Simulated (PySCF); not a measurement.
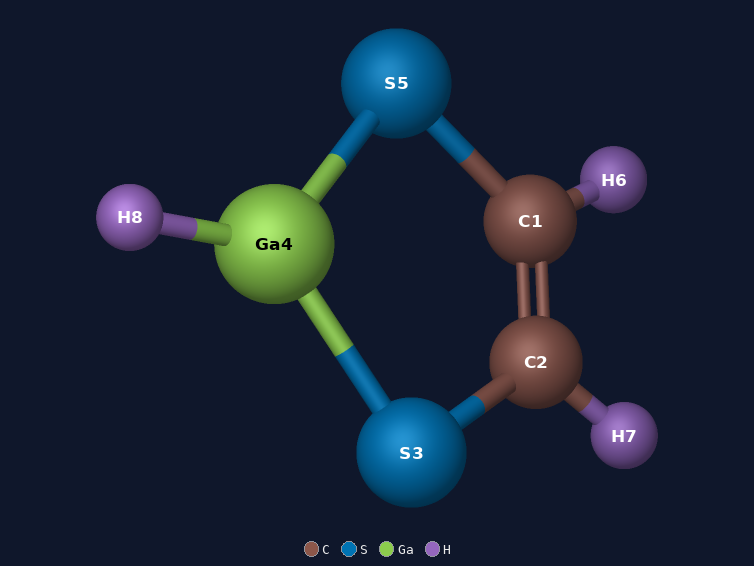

The computed structure is the end point of a GFN2-xTB optimisation. No frequency run is at hand to confirm it as a minimum. Method: B3LYP/pcJ-1 (pcSseg-1 on Ga) indirect spin-spin coupling, non-relativistic, gas phase (PySCF 2.14.0). Isotopes: 13C, 1H, 33S.

Give the spin–spin coupling constants of these pairs, with the number of bonds between them: C2/S3, C1/S3, S3/S5, C1/H8.

```tsv
pair	bonds apart	J (Hz)
C2, S3	1	−22.1
C1, S3	2	−1.9
S3, S5	2	−2.9
C1, H8	3	3.5
```

The geometry is semi-empirical. Around Ga such bond lengths and angles can be off by a tenth of an ångström or more and by several degrees, and values that hang on the shape move with them.

The PySCF run behind this (8 atoms in its input) took 52 s of wall time on one thread of Arm Neoverse V1, with a peak memory of 0.83 GiB. The host was shared with other jobs, which can slow a run.
